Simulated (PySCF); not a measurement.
# C3H4F2, SMILES `C/C(F)=C/F`: electronic structure

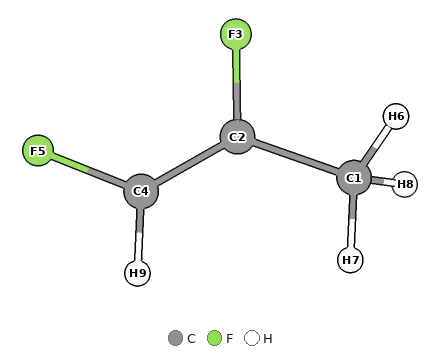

The molecule, with its atoms numbered as below. No frequency check shows the geometry to be a minimum.

Cartesian coordinates (Å):

```
C1       1.7551   -0.6042    0.0001
C2       0.3962    0.0022   -0.0001
F3       0.4041    1.3507   -0.0000
C4      -0.7485   -0.6636   -0.0001
F5      -1.9489   -0.0658    0.0001
H6       2.3047   -0.2719    0.8800
H7       1.6895   -1.6866    0.0005
H8       2.3047   -0.2725   -0.8800
H9      -0.8133   -1.7395   -0.0004
```

### 1. Bonding charge

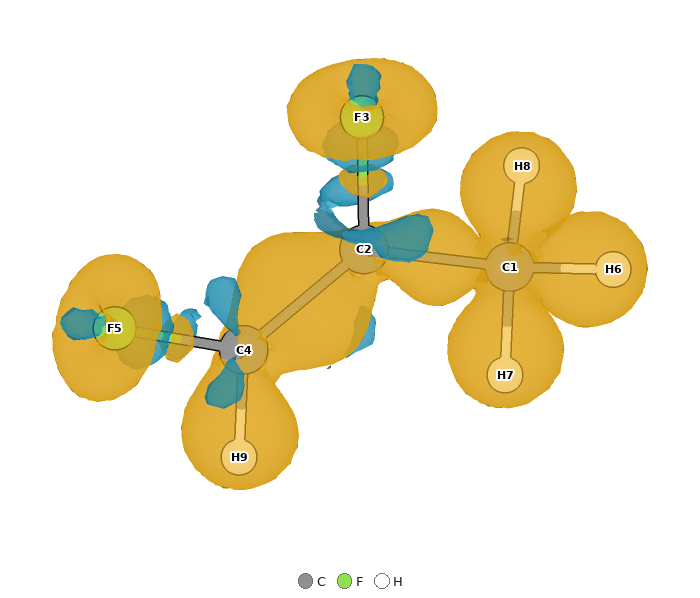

Deformation density (molecule less spherical, spin-averaged free atoms at the same positions), surfaces at ±0.15 e/Å³; yellow: gain, teal: loss.

Level of theory: PBE0/def2-SVPD (PySCF), at a geometry from GFN2-xTB.

**Describe the bonding that the map shows.**

C4–H9: +0.78 e/Å³ at the bond critical point (bond length 1.08 Å). C2–C4: +0.77 e/Å³ at the bond critical point (bond length 1.32 Å). C1–H7: +0.69 e/Å³ at the bond critical point (bond length 1.08 Å). C1–H8 and C1–H6: +0.68 e/Å³ at the bond critical point (bond length 1.09 Å). C1–C2: +0.50 e/Å³ at the bond critical point (bond length 1.49 Å). C4–F5: −0.02 e/Å³ at the bond critical point (bond length 1.34 Å); up to 0.6 Å beside the axis the gain reaches +0.24 e/Å³. C2–F3: −0.02 e/Å³ at the bond critical point (bond length 1.35 Å); up to 0.6 Å beside the axis the gain reaches +0.24 e/Å³. In all, 2.0 electrons gather in the regions of gain relative to the promolecule. A small or negative value marks a very polar bond, one between electron-rich atoms, whose free-atom densities already overlap strongly, a long bond to a heavier atom, or a closed-shell contact such as a hydrogen bond.

**Where do the Hirshfeld charges lie?**

The highest Hirshfeld charge is on C2 (+0.08 e), the lowest on C1 (−0.11 e).

### 2. Local ionisation energy

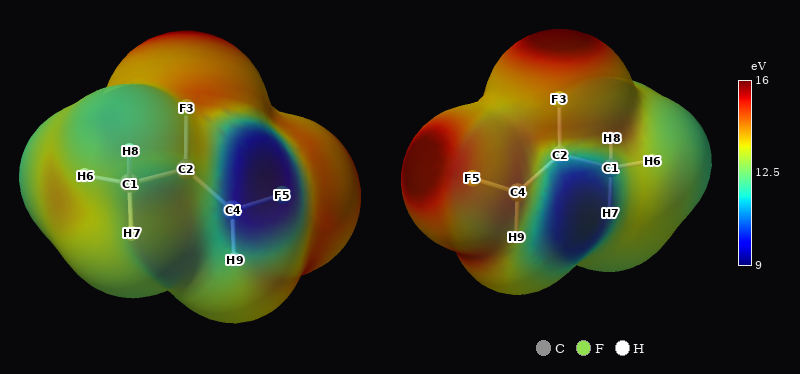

Average local ionisation energy on the surface of electron density 0.001 a.u. (back view left, front view right).

**Where are the most loosely bound electrons on this surface?**

The lowest value is 9.1 eV, over C4, off the plane of its three bonds (2.1 Å), and at like points elsewhere. Further minima include 12.1 eV, 1.3 Å from H8, and at like points elsewhere; 12.6 eV, 1.3 Å from H7; 13.7 eV, 1.7 Å from F5. For comparison, the highest occupied orbital lies at −7.4 eV.

**What volume does the surface enclose, and what is the dipole moment?**

About 90 Å³; the dipole moment is 2.8 D.

### 3. Excited states

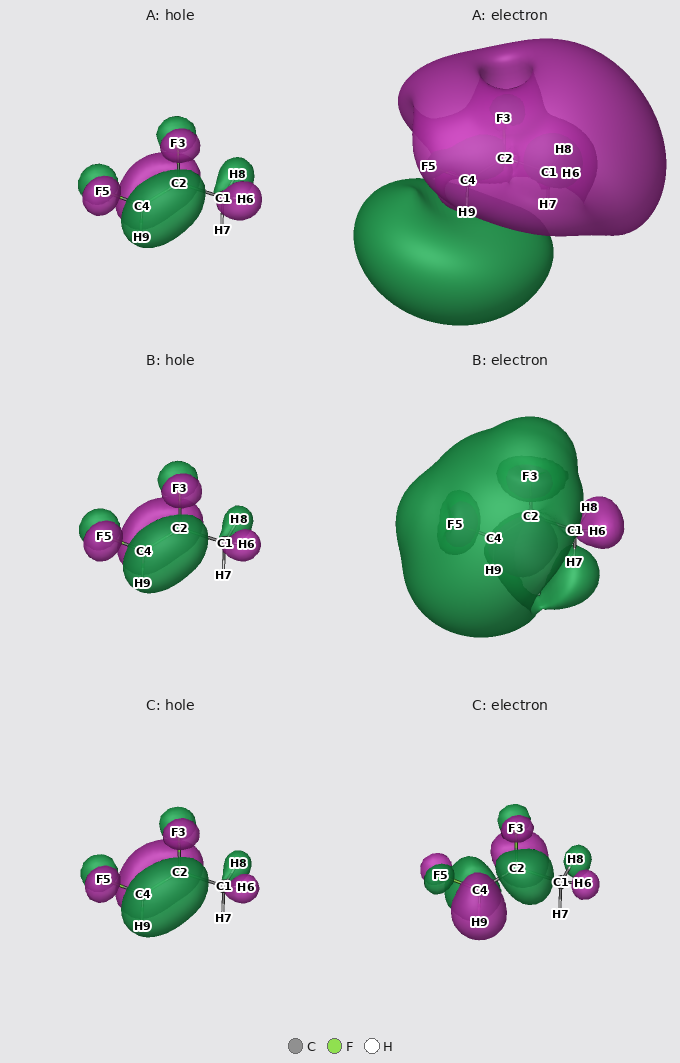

Leading natural transition orbital pairs of 3 excited states (full linear response triplet states).

PySCF calculation, ωB97X/6-311+G**, gas phase; geometry: GFN2-xTB.

```tsv
state	energy (eV)
T₁	4.17
T₂	6.30
T₄	8.11
```

**Which pair belongs to which state?**

A is T₄ (diffuse (Rydberg-like) orbital): hole on C4 (35 %) and C2 (30 %), electron on H9 (26 %) and C4 (22 %). B is T₂ (partly diffuse acceptor orbital): hole on C4 (35 %) and C2 (31 %), electron on C4 (30 %) and C2 (24 %). C is T₁ (π → π*): hole on C4 (39 %) and C2 (34 %), electron on C2 and C4 (37 % each) and F3 and F5 (6 % each).

### 4. In an electric field

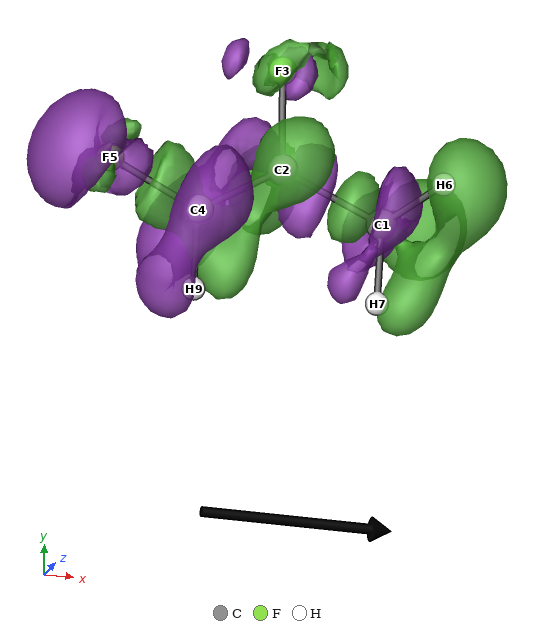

Change of the electron density in a uniform field of 0.51 V/Å along +x (arrow), surfaces at ±0.005 e/Å³ (purple: gain, green: loss).

PySCF calculation, PBE0/def2-SVPD, gas phase; geometry: GFN2-xTB.

**What dipole is induced, and what polarisability does it imply?**

The induced dipole is 1.28 D (along the field); α along this axis, from the fields in both directions, is 51 bohr³ (7.5 Å³).

**Which atoms gain and lose the most charge?**

Electrons gather most on F5 (Hirshfeld charge changes by −0.030 e) and leave H6 and H8 alike most (+0.016 e); 0.115 electrons are displaced in all.

Time and hardware: 3 timed runs behind this (inputs of 9 atoms) took 10 s to 8.8 min of wall time each, on one thread of Intel Xeon Platinum 8488C (Sapphire Rapids). The hosts were shared with other jobs.
